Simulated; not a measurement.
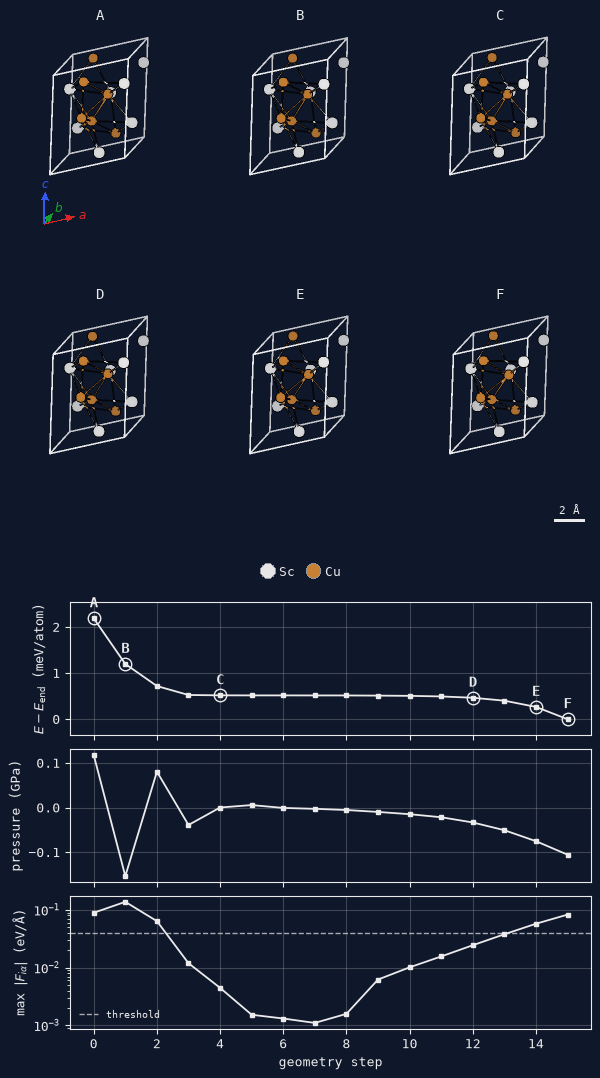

Frames of a relaxation of crystalline ScCu (a generated structure, set up in P1) (coarse preliminary run), marked on the history of the run. Style: ball-and-stick. Shown: the reduced cell, slightly off an axis. Lengths and directions refer to the drawn axes.

Case: elements placed on the hcp lattice with unlike neighbours, relaxed further on a centred mesh.

These are results of DFT PBE, scalar-relativistic, plane waves, PAW, not measurements.

Input
```yaml
crystal:
  lattice:
    - [4.2208343985, 3.0450231415, 0.0322535745]
    - [0.0750171468, 6.0197019246, 4.2735498834]
    - [4.2253398617, -2.9932376806, 4.3258940537]
  atoms:
    - { symbol: Sc, position: [0.1118469639, 0.3147167647, 0.9407571005] }
    - { symbol: Sc, position: [0.040121638, 0.0048153609, 0.2428654471] }
    - { symbol: Sc, position: [0.5401773485, 0.505114111, 0.7430368906] }
    - { symbol: Sc, position: [0.611879081, 0.8146966955, 0.4405893262] }
    - { symbol: Sc, position: [0.9089715982, 0.9918849254, 0.7582158766] }
    - { symbol: Sc, position: [0.4088509306, 0.491627361, 0.2583522294] }
    - { symbol: Cu, position: [0.0171428541, 0.5983402674, 0.650487782] }
    - { symbol: Cu, position: [0.5170594892, 0.0982991127, 0.1504770758] }
    - { symbol: Cu, position: [0.9781700271, 0.3741211785, 0.3760009781] }
    - { symbol: Cu, position: [0.938409827, 0.7158614853, 0.0355831335] }
    - { symbol: Cu, position: [0.4782052939, 0.8743392921, 0.8758586379] }
    - { symbol: Cu, position: [0.4387414716, 0.2157951975, 0.5356288168] }
  symmetry: { detect: false }
basis:
  ecutwfc: 420
kpoints:
  mp_grid: { grid: [5, 3, 3] }
hamiltonian:
  xc: pbe
scf:
  occupations: { method: gaussian, width: 0.1 }
  lower_state_search: "off"
output:
  forces: true
  stress: true
  eigenvalues: true
relax:
  adjacent_minimum: "off"
  f_tol: 0.04
  max_steps: 25
  cell: { stress_tol: 0.3 }
```

Launched with:
```bash
dft run input.yaml --threads 4 --pin off --max-ram 9216MiB --backend cpu --events-out ev --progress --plain --runs-dir out
```

What happens along the run?

Answer. The run was cut off at its time limit before the relaxation converged, so the last structure is only a point on the way. The atom that moves furthest relative to the cell is Cu9 (0.20 Å along [1 −1 −1]). Largest moves by element: Cu 0.20 Å, Sc 0.11 Å. The volume changes by +0.2 %, with a 5.205 → 5.176 Å (−0.5 %), b 6.635 → 6.727 Å (+1.4 %), c 6.747 → 6.738 Å (−0.1 %), α 79.6° → 78.9°, γ 76.1° → 75.3°. Near-neighbour distances that change, for instance: Sc6–Cu10 2.968 → 3.093 Å, Sc2–Cu10 2.891 → 2.786 Å, Sc4–Cu9 2.823 → 2.912 Å, Sc1–Cu9 2.831 → 2.920 Å. Among the angles between lasting bonds that change: Cu8–Sc4–Cu9 129.0° → 136.2°, Cu9–Sc4–Cu10 74.4° → 81.5°, Cu9–Sc1–Cu10 74.9° → 81.4°. The space group stays P1 (No. 1). Over 15 geometry steps the energy falls by 2.2 meV per atom. Largest force component: 0.089 eV/Å at the start, 0.083 eV/Å at the end. The pressure goes from 0.12 to −0.11 GPa. Cost: 5.3 min on 4 threads of Intel(R) Xeon(R) Platinum 8259CL CPU @ 2.50GHz (Skylake/Cascade Lake), with other jobs on the host, peak memory 1.1 GiB. From step 0 to 1: Sc1 moves most (0.04 Å), volume +0.6 %, energy −1.0 meV per atom. From step 1 to 4: Cu atoms move most (0.02 Å), volume −0.1 %, energy −0.7 meV per atom. From step 4 to 12: Cu9 moves most (0.06 Å), energy −0.1 meV per atom. From step 12 to 14: Cu9 moves most (0.07 Å), volume −0.1 %, energy −0.2 meV per atom. From step 14 to 15: Cu9 moves most (0.06 Å), energy −0.3 meV per atom.

```json
{"step": "0", "E − E(0), meV/atom": "0.00", "largest force component, eV/Å": "0.0891", "pressure, GPa": "0.12", "volume, Å³/atom": "18.089"}
{"step": "1", "E − E(0), meV/atom": "-0.99", "largest force component, eV/Å": "0.1379", "pressure, GPa": "-0.15", "volume, Å³/atom": "18.196"}
{"step": "2", "E − E(0), meV/atom": "-1.47", "largest force component, eV/Å": "0.0639", "pressure, GPa": "0.08", "volume, Å³/atom": "18.165"}
{"step": "3", "E − E(0), meV/atom": "-1.66", "largest force component, eV/Å": "0.0119", "pressure, GPa": "-0.04", "volume, Å³/atom": "18.177"}
{"step": "4", "E − E(0), meV/atom": "-1.67", "largest force component, eV/Å": "0.0045", "pressure, GPa": "0.00", "volume, Å³/atom": "18.170"}
{"step": "5", "E − E(0), meV/atom": "-1.67", "largest force component, eV/Å": "0.0015", "pressure, GPa": "0.01", "volume, Å³/atom": "18.168"}
{"step": "6", "E − E(0), meV/atom": "-1.67", "largest force component, eV/Å": "0.0013", "pressure, GPa": "0.00", "volume, Å³/atom": "18.169"}
{"step": "7", "E − E(0), meV/atom": "-1.67", "largest force component, eV/Å": "0.0011", "pressure, GPa": "0.00", "volume, Å³/atom": "18.168"}
{"step": "8", "E − E(0), meV/atom": "-1.67", "largest force component, eV/Å": "0.0016", "pressure, GPa": "-0.01", "volume, Å³/atom": "18.168"}
{"step": "9", "E − E(0), meV/atom": "-1.68", "largest force component, eV/Å": "0.0062", "pressure, GPa": "-0.01", "volume, Å³/atom": "18.165"}
{"step": "10", "E − E(0), meV/atom": "-1.68", "largest force component, eV/Å": "0.0101", "pressure, GPa": "-0.01", "volume, Å³/atom": "18.164"}
{"step": "11", "E − E(0), meV/atom": "-1.69", "largest force component, eV/Å": "0.0156", "pressure, GPa": "-0.02", "volume, Å³/atom": "18.160"}
{"step": "12", "E − E(0), meV/atom": "-1.72", "largest force component, eV/Å": "0.0244", "pressure, GPa": "-0.03", "volume, Å³/atom": "18.156"}
{"step": "13", "E − E(0), meV/atom": "-1.79", "largest force component, eV/Å": "0.0378", "pressure, GPa": "-0.05", "volume, Å³/atom": "18.149"}
{"step": "14", "E − E(0), meV/atom": "-1.92", "largest force component, eV/Å": "0.0575", "pressure, GPa": "-0.08", "volume, Å³/atom": "18.138"}
{"step": "15", "E − E(0), meV/atom": "-2.19", "largest force component, eV/Å": "0.0828", "pressure, GPa": "-0.11", "volume, Å³/atom": "18.121"}
```
